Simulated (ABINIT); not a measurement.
# A GW chain in ABINIT: WS2 (Tungstenite), part 3 of 3

Aim: the G0W0 gap of WS2 (Tungstenite) on PBE with spin-orbit coupling, step by step.

ABINIT 10.8.3; PBE and many-body steps on it, plane waves. Known limits of the many-body steps: not at the basis limit; screening head approximate; coarse k mesh.

So far. Step 4 (Empty states on the mesh, 3×3×1 mesh, 266 bands): On this mesh the gap is 1.233 eV. The earlier step found 0.935 eV, so this mesh misses an edge. Step 5 (Screening, 3×3×1 mesh, 242 bands, screening to 119.7 eV): Local fields lower ε∞ by 11 %. On a Γ-centred mesh this coarse the value itself is usually too large, while a short band sum pulls it down.

## Step 6: Self-energy, 3×3×1 mesh, 242 bands, screening to 119.7 eV

The self-energy is evaluated for the states that the input lists, and the levels follow from it, in one-shot runs by the linearised quasiparticle equation.

This step: G0W0 on PBE with spin-orbit coupling, plane waves, norm-conserving pseudopotentials.

File run.abi:

```
acell 3*1.0 Angstrom
rprim 
  3.153199999992 0.000000000002 0.000000000000
  -1.576599999998 2.730751303206 0.000000000000
  0.000000000000 0.000000000000 12.323000000000
ntypat 2
znucl 74 16
natom 6
typat 1 1 2 2 2 2
xred 
  0.333333333333 0.666666666667 0.250000000000
  0.666666666667 0.333333333333 0.750000000000
  0.333333333333 0.666666666667 0.622500000000
  0.666666666667 0.333333333333 0.122500000000
  0.333333333333 0.666666666667 0.877500000000
  0.666666666667 0.333333333333 0.377500000000
pp_dirpath "pseudos"
pseudos "W.upf, S.upf"
ecut 31
nspinor 2
ngkpt 3 3 1
nshiftk 1
shiftk 0 0 0
kptopt 1
chksymbreak 0
istwfk *1
occopt 1
irdwfk 1
optdriver 4
nband 242
gwcalctyp 0
ecutsigx 31
symsigma 0
nkptgw 2
kptgw 
  0.0000000000 0.0000000000 0.0000000000
  0.3333333333 0.3333333333 0.0000000000
bdgw 
  49 56
  49 56
ecuteps 4.4
irdscr 1
ppmodel 1
indata_prefix "in"
outdata_prefix "out"
tmpdata_prefix "tmp"
```

Started as:

```sh
> OMP_NUM_THREADS=1 mpirun -n 8 abinit run.abi > log
```

Numbers of over 12 decimals in the logs are rounded to 6 here.

Output:

```text
.Version 10.8.3 of ABINIT. v10.8.2 released Aug 2026.

 Symmetries : space group P6_3/m m c (#194); Bravais hP (primitive hexag.)
[... echo of the input left out ...]
== DATASET  1 ==================================================================
-   mpi_nproc: 8, omp_nthreads: 1 (-1 if OMP is not activated)

--- !DatasetInfo
iteration_state: {dtset: 1, }
dimensions: {natom: 6, nkpt: 3, mband: 242, nsppol: 1, nspinor: 2, nspden: 1, mpw: 5917, }
cutoff_energies: {ecut:  31.0, pawecutdg:  -1.0, }
electrons: {nelect:   5.20000000E+01, charge:   0.00000000E+00, occopt:   1.00000000E+00, tsmear:   1.00000000E-02, }

 SIGMA: Calculation of the GW corrections

 Based on a program developped by R.W. Godby, V. Olevano, G. Onida, and L. Reining.
 Incorporated in ABINIT by V. Olevano, G.-M. Rignanese, and M. Torrent.
.Using double precision arithmetic ; gwpc =  8

[... cell and pseudopotentials left out ...]
--------------------------------------------------------------------------------

 ==== K-mesh for the wavefunctions ====
 Number of points in the irreducible wedge :     3
[... list of points left out ...]
 Together with 24 symmetry operations and time-reversal symmetry
 yields     9 points in the full Brillouin Zone.

 ==== Q-mesh for screening function ====
 Number of points in the irreducible wedge :     3
[... list of points left out ...]
 Together with 24 symmetry operations and time-reversal symmetry
 yields     9 points in the full Brillouin Zone.

 vcoul_init : cutoff-mode = AUXILIARY_FUNCTION
 q-points for optical limit:   1
     1)      0.000010    0.000020    0.000030
 setmesh: FFT mesh size selected  =    25x   25x  120
          total number of points  =        75000

 Number of electrons calculated from density =   52.0000; Expected =   52.0000
 average of density, n =  0.072620
 r_s =    1.4869
 omega_plasma =   25.9946 [eV]

 === KS Band Gaps ===
  >>>> For spin  1
   Minimum direct gap =   1.6490 [eV], located at k-point      :   0.3333  0.3333  0.0000
   Fundamental gap    =   1.2333 [eV], Top of valence bands at :   0.0000  0.0000  0.0000
                                       Bottom of conduction at :   0.3333  0.3333  0.0000
 SIGMA fundamental parameters:
 PLASMON POLE MODEL  1
 number of plane-waves for SigmaX                 5885
 number of plane-waves for SigmaC and W            315
 number of plane-waves for wavefunctions          5885
 number of bands                                   242
 number of independent spin polarizations            1
 number of spinorial components                      2
 number of k-points in IBZ                           3
 number of q-points in IBZ                           3
 number of symmetry operations                      24
 number of k-points in BZ                            9
 number of q-points in BZ                            9
 number of frequencies for dSigma/dE                 9
 frequency step for dSigma/dE [eV]                0.25
 number of omega for Sigma on real axis              0
 max omega for Sigma on real axis  [eV]           0.00
 zcut for avoiding poles [eV]                     0.10

 EPSILON^-1 parameters (SCR file):
 dimension of the eps^-1 matrix on file            315
 dimension of the eps^-1 matrix used               315
 number of plane-waves for wavefunctions          5885
 number of bands                                   242
 number of q-points in IBZ                           3
 number of frequencies                               2
 number of real frequencies                          1
 number of imag frequencies                          1

 matrix elements of self-energy operator (all in [eV])

 Perturbative Calculation

--- !SelfEnergy_ee
iteration_state: {dtset: 1, }
kpoint     : [   0.000,    0.000,    0.000, ]
spin       : 1
KS_gap     :    2.187
QP_gap     :    2.587
Delta_QP_KS:    0.400
data: !SigmaeeData |
     Band     E0 <VxcDFT>   SigX SigC(E0)      Z dSigC/dE  Sig(E)    E-E0       E
       49   8.334 -14.394 -15.648   1.527   0.792  -0.263 -14.178   0.216   8.549
       50   8.334 -14.394 -15.648   1.527   0.792  -0.263 -14.178   0.216   8.549
       51   9.534 -15.518 -16.393   1.316   0.788  -0.269 -15.170   0.348   9.882
       52   9.534 -15.518 -16.393   1.316   0.788  -0.269 -15.170   0.348   9.882
       53  11.721 -15.106 -10.613  -3.542   0.786  -0.272 -14.358   0.748  12.468
       54  11.721 -15.106 -10.613  -3.542   0.786  -0.272 -14.358   0.748  12.468
       55  11.743 -15.227 -10.393  -3.753   0.791  -0.264 -14.372   0.855  12.598
       56  11.743 -15.227 -10.393  -3.753   0.791  -0.264 -14.372   0.855  12.598

--- !SelfEnergy_ee
iteration_state: {dtset: 1, }
kpoint     : [   0.333,    0.333,    0.000, ]
spin       : 1
KS_gap     :    1.649
QP_gap     :    2.395
Delta_QP_KS:    0.746
data: !SigmaeeData |
     Band     E0 <VxcDFT>   SigX SigC(E0)      Z dSigC/dE  Sig(E)    E-E0       E
       49   8.651 -15.313 -16.657   1.734   0.789  -0.267 -15.005   0.308   8.959
       50   8.651 -15.313 -16.657   1.734   0.789  -0.267 -15.005   0.308   8.959
       51   9.118 -15.072 -16.199   1.494   0.791  -0.265 -14.782   0.290   9.408
       52   9.118 -15.072 -16.199   1.494   0.791  -0.265 -14.782   0.290   9.408
       53  10.767 -16.230 -11.163  -3.757   0.791  -0.265 -15.195   1.036  11.803
       54  10.767 -16.230 -11.163  -3.757   0.791  -0.265 -15.195   1.036  11.803
       55  10.814 -16.345 -11.258  -3.762   0.790  -0.265 -15.298   1.047  11.861
       56  10.814 -16.345 -11.258  -3.762   0.790  -0.265 -15.298   1.047  11.861

== END DATASET(S) ==============================================================
================================================================================

 -outvars: echo values of variables after computation  --------
           etotal      0.0000000000E+00
            nband         242
             nkpt           3
          spgroup         194
 [... the other variables as echoed above ...]

 Calculation completed.
```

It took 54 s on 8 MPI ranks of Arm Neoverse V1, shared host; peak memory 2 GiB.

Numbers from this step:

```yaml
g0w0_gap_on_the_points_computed: 1.921 eV
starting_gap_on_the_mesh: 1.233 eV
k_of_the_valence_top: 0, 0, 0
k_of_the_conduction_bottom: 0.3333, 0.3333, 0
z_at_the_valence_top: 0.788
z_at_the_conduction_bottom: 0.791
least_direct_g0w0_gap_on_the_computed_points: 2.395 eV
```

The gap on the mesh goes from 1.23 eV to 1.92 eV, a correction of +0.69 eV. The start differs from the 0.94 eV found before because the two sample other k points.

Limits: finite bands, cutoff and mesh; screening head approximate; coarse k mesh. v1 is the top filled band, c1 the lowest empty one. Levels before and after the correction, in eV, zero at the valence-band top of each column:

```csv
,conduction bottom,valence top
Kohn-Sham,1.23,0.00
G0W0,1.92,0.00
```

```csv
,level,energy (eV)
Kohn-Sham,Γ v3,-1.200
Kohn-Sham,Γ v2-v1,0.000
Kohn-Sham,Γ c1-c2,2.187
Kohn-Sham,Γ c3,2.210
Kohn-Sham,(0.333 0.333 0) v3,-0.883
Kohn-Sham,(0.333 0.333 0) v2-v1,-0.416
Kohn-Sham,(0.333 0.333 0) c1-c2,1.233
Kohn-Sham,(0.333 0.333 0) c3,1.281
G0W0,Γ v3,-1.333
G0W0,Γ v2-v1,0.000
G0W0,Γ c1-c2,2.586
G0W0,Γ c3,2.716
G0W0,(0.333 0.333 0) v3,-0.923
G0W0,(0.333 0.333 0) v2-v1,-0.474
G0W0,(0.333 0.333 0) c1-c2,1.921
G0W0,(0.333 0.333 0) c3,1.979
```

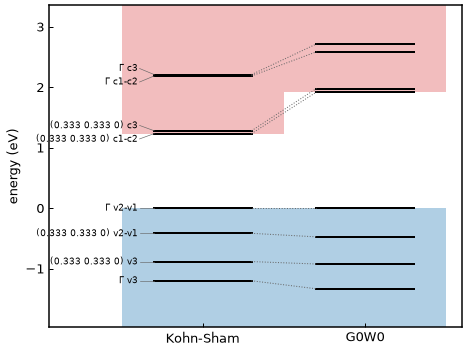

Levels before and after the correction. Shaded: valence and conduction bands.

## Step 7: Where the time went

Times are wall times on 8 MPI ranks of Arm Neoverse V1, shared host, good to a factor of about two.

```csv
step,time,share,memory (GiB)
ground state,2.6 min,20 %,0.91
bands along the symmetry lines,4.1 min,32 %,1.1
empty states on the mesh,4.6 min,36 %,0.79
screening,38 s,5 %,2.9
self-energy,54 s,7 %,2.0
```

## Step 8: What came out

- PBE gap: 0.94 eV, indirect
- G0W0 gap on the mesh: 1.92 eV
- G0W0 gap over the zone (rigid shift): 1.62 eV
- GW settings: 3×3×1 mesh, 242 bands, screening to 119.7 eV, Godby-Needs plasmon pole
- known limits: not at the basis limit; screening head approximate; coarse k mesh

In words: G0W0 moves the gap on the mesh from 1.23 eV to 1.92 eV (+0.69 eV), with Z of 0.79 and 0.79 at the edges. The mesh misses the band edges by 0.30 eV in all; a rigid shift gives 1.62 eV for the zone. Local fields lower the RPA ε∞ on this mesh from 21.34 to 18.98; a Γ-centred mesh this coarse tends to raise both, most where the direct gap is narrow, while a short band sum lowers them. Only 2 of the mesh's irreducible points were corrected, so a valley elsewhere could overtake. Bands and cutoff are finite, so the gap is not at the basis limit. The miss can reach some tenths of an eV and take either sign; the mesh is an error of its own. In the G0W0 run levels were corrected at 2 k points alone, so a gap called «on the mesh» is the least over those, and an edge elsewhere would be missed. A denser mesh or path gives a starting gap of 0.94 eV: the GW mesh misses a band edge, so its gaps are not the fundamental one. The 3×3×1 mesh is coarse for this cell, which bears on the long-range parts of exchange and screening. The long-wavelength limit of the screening leaves out the non-local commutator, which shifts ε∞.

[Paths, hosts, dates, memory and timing lines, banners, echoed tables and standing remarks are left out of the program output.]

[Logs are printed without paths, hosts, clocks, repeated set-up lines and the standing remarks that a program may print on its own settings, such as how far it seeks lower states.]

[Runs of the session that timed out or met a known fault of the program may be left out.]

[Hosts, paths, dates, database ids (printed as entryN), source tags and the programs' standing remarks are cut or masked in the printed files.]

[G0W0 gaps are taken among the corrected bands and points alone; a level outside them can change the order at an edge.]

[Where the unnamed code stands beside ABINIT at settings called matched, ABINIT's density can come from a denser mesh and the files from another edition; pairs whose starting gaps differed by over 0.03 eV were left out, so agreement reads better than it is.]
